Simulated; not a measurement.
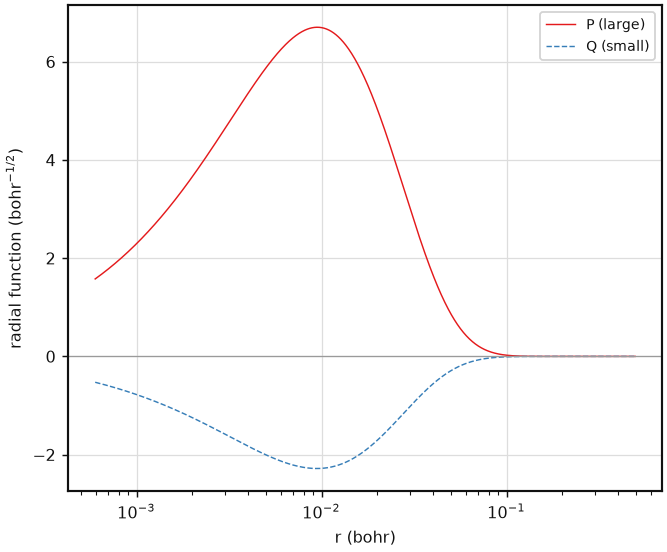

Po⁷⁶⁺ (Z = 84, 8 electrons) in the configuration [He] 2s2 2p4 (open shells shared over both j by 2j + 1). Method: Dirac Kohn-Sham, BLYP, spin-unpolarised, spherical densities, finite nucleus; computed with the in-house radial solver.

```
Z 84
configuration [He] 2s2 2p4 3s0 3p0
relativity Dirac
functional b88,lyp
spin unpolarised
j_filling average
nucleus finite rms 5.5628 fm
c 137.035999084
```

The plot shows the large and small radial components of one occupied spinor.

Which spinor (n, l, j) is it?

Answer. It is 1s1/2. The spinor has κ = −1: the large component has l = 0 and 0 radial nodes, the small one has l = 1. The small component carries 10 % of the norm; ⟨r⟩ = 0.0155 bohr and the eigenvalue is −101.4 keV. The nodes of P give n − l − 1 and its extent picks the shell; Q has as many nodes as P for κ < 0 and one more for κ > 0.

Cost: the run behind this took 0.05 s on one thread (processor not recorded).
